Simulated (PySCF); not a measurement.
# NMR shielding calculation, with input and output: C$_{5}$H$_{9}$NO$_{2}$

- system: C$_{5}$H$_{9}$NO$_{2}$
- method: GIAO WP04/pcSseg-2 NMR shielding, non-relativistic, IEF-PCM chloroform (PySCF 2.14.0)

The geometry comes from this level: PBE0-D3(BJ)/def2-TZVP. Figures and captions count atoms from 1; the log counts them from 0 in places.

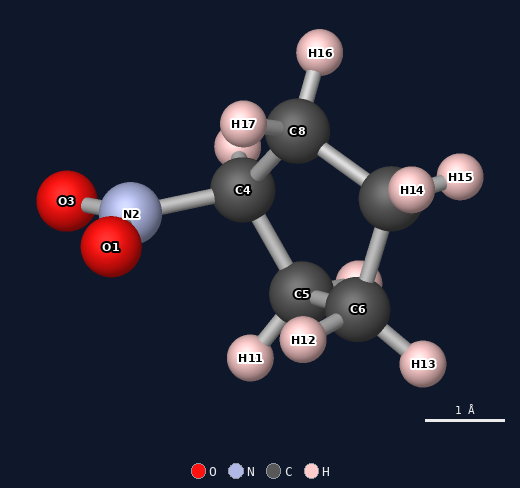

The input geometry (ball-and-stick view, seen at a tilt; atoms are numbered from 1 in the order of the input). Bond lengths as drawn: C–C 1.52 to 1.54 Å, C–H 1.09 Å, C–N 1.51 Å and N–O 1.21 Å.

### The input
```
{"job": {"kind": "nmr", "xc": "WP04", "basis": "pcSseg-2", "pop": false, "solvent": "chloroform"}, "charge": 0, "multiplicity": 1}
O      1.365709     0.899796    -1.763180
N      1.837184     0.649168    -0.675957
O      3.017630     0.655962    -0.409658
C      0.892727     0.244323     0.424335
C      0.384390    -1.176718     0.130851
C     -0.989038    -0.975368    -0.496604
C     -1.550522     0.199225     0.294847
C     -0.352224     1.140254     0.462500
H      1.506169     0.291636     1.319938
H      0.285610    -1.695699     1.088267
H      1.082865    -1.751295    -0.479235
H     -0.881929    -0.703794    -1.549565
H     -1.609961    -1.871176    -0.439401
H     -2.392770     0.688342    -0.196493
H     -1.899651    -0.147265     1.272671
H     -0.391278     1.719870     1.385262
H     -0.306562     1.842473    -0.370480
```

The first line tells a small driver script what to run in PySCF; the rest is the geometry in Å.

Machine: 2 CPU threads, shared host.

Launch command:
```bash
OMP_NUM_THREADS=2 python <driver script> task.json out
```

### The program's output
```
coarse grid: 14248 points
cycle   1  E = -409.8737077349  dE =  1.340e+00  |g| = 1.472e+00  |ddm| = 2.755e+00
cycle   2  E = -408.9769922524  dE =  8.967e-01  |g| = 2.740e+00  |ddm| = 2.079e+00
cycle   3  E = -410.2381510414  dE = -1.261e+00  |g| = 2.505e-01  |ddm| = 1.490e+00
cycle   4  E = -410.2456338226  dE = -7.483e-03  |g| = 1.784e-01  |ddm| = 3.051e-01
cycle   5  E = -410.2500689773  dE = -4.435e-03  |g| = 1.072e-01  |ddm| = 1.315e-01
cycle   6  E = -410.2521242647  dE = -2.055e-03  |g| = 2.263e-02  |ddm| = 6.214e-02
cycle   7  E = -410.2522249052  dE = -1.006e-04  |g| = 4.587e-03  |ddm| = 1.612e-02
cycle   8  E = -410.2522290882  dE = -4.183e-06  |g| = 8.158e-04  |ddm| = 3.553e-03
final grid: 137800 points
cycle   9  E = -410.2627342460  dE = -2.403e-04  |g| = 1.126e-02  |ddm| = 1.255e-01
cycle  10  E = -410.2626826801  dE =  5.157e-05  |g| = 1.975e-02  |ddm| = 1.945e-02
cycle  11  E = -410.2627600385  dE = -7.736e-05  |g| = 2.868e-03  |ddm| = 1.207e-02
cycle  12  E = -410.2627612374  dE = -1.199e-06  |g| = 1.293e-03  |ddm| = 2.043e-03
cycle  13  E = -410.2627613908  dE = -1.534e-07  |g| = 9.638e-04  |ddm| = 9.762e-04
cycle  14  E = -410.2627615617  dE = -1.709e-07  |g| = 1.444e-04  |ddm| = 5.228e-04
cycle  15  E = -410.2627615655  dE = -3.841e-09  |g| = 3.190e-05  |ddm| = 1.047e-04
cycle  16  E = -410.2627615657  dE = -2.060e-10  |g| = 5.379e-06  |ddm| = 2.410e-05
```

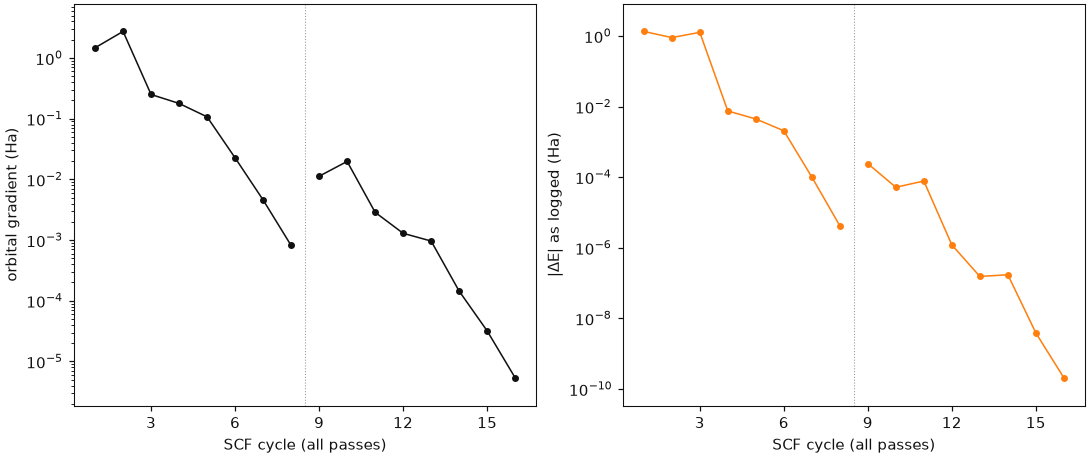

Convergence of the self-consistent field: orbital gradient and size of the energy change against the SCF cycle. The dotted line marks the change from a coarse to the final integration grid. The first 8 cycles use a coarse grid, the final grid takes over at cycle 9, and the field converges after 16 cycles in all.

```
converged SCF energy = -410.2627615657

GIAO shielding tensors (ppm)
atom      isotropic    diamagn.    paramagn.     s11        s22        s33       span
  0 O     -327.521     396.343    -723.863   -699.260   -451.417    168.115    867.375
  1 N     -204.593     309.781    -514.374   -344.447   -300.396     31.066    375.513
  2 O     -356.086     393.038    -749.124   -745.117   -439.824    116.682    861.800
  3 C       74.756     248.948    -174.192     39.814     58.775    125.680     85.867
  4 C      130.332     245.139    -114.807    102.233    137.508    151.256     49.023
  5 C      141.985     244.123    -102.137    117.365    152.143    156.448     39.083
  6 C      141.110     242.992    -101.882    113.346    150.634    159.350     46.004
  7 C      135.717     245.232    -109.516    108.031    139.679    159.441     51.409
  8 H       26.809      31.008      -4.200     24.313     25.749     30.364      6.051
  9 H       29.834      31.505      -1.671     25.198     28.385     35.920     10.722
 10 H       29.760      30.459      -0.699     25.998     28.023     35.258      9.260
 11 H       29.867      32.329      -2.462     26.597     27.412     35.593      8.996
 12 H       30.121      29.309       0.812     26.035     27.504     36.825     10.789
 13 H       29.864      29.333       0.531     25.929     27.394     36.269     10.341
 14 H       30.300      30.875      -0.576     25.996     28.303     36.600     10.604
 15 H       29.610      30.136      -0.525     25.077     28.002     35.751     10.673
 16 H       29.477      32.161      -2.684     26.345     27.492     34.593      8.248
```

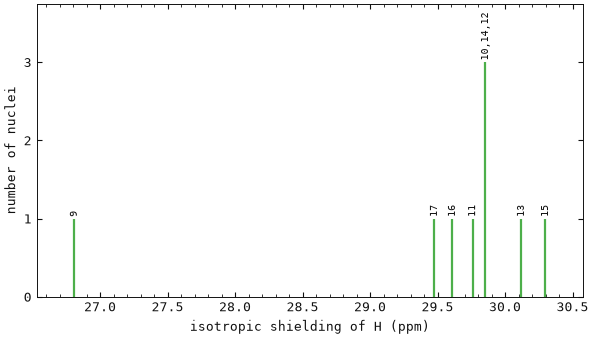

Isotropic shieldings of the hydrogen nuclei in this fixed geometry, labelled by atom number; shielding grows to the right, so chemical shift grows to the left. The least shielded is H9 (26.8 ppm), the most shielded H15 (30.3 ppm).

### Summary

```tsv
quantity	value
outcome	converged
total energy	−410.262762 hartree
HOMO	−9.73 eV
LUMO	−4.33 eV
dipole moment	4.80 D
isotropic shielding, O	−356.1 to −327.5 ppm
isotropic shielding, N	−204.6 ppm
isotropic shielding, C	74.8 to 142.0 ppm
isotropic shielding, H	26.8 to 30.3 ppm
wall time	3.4 min (CPU time 6.1 min)
peak memory	2.9 GiB
```

Hardware: 2 threads of Intel Xeon at 2.5 GHz. The machine was shared with other jobs.
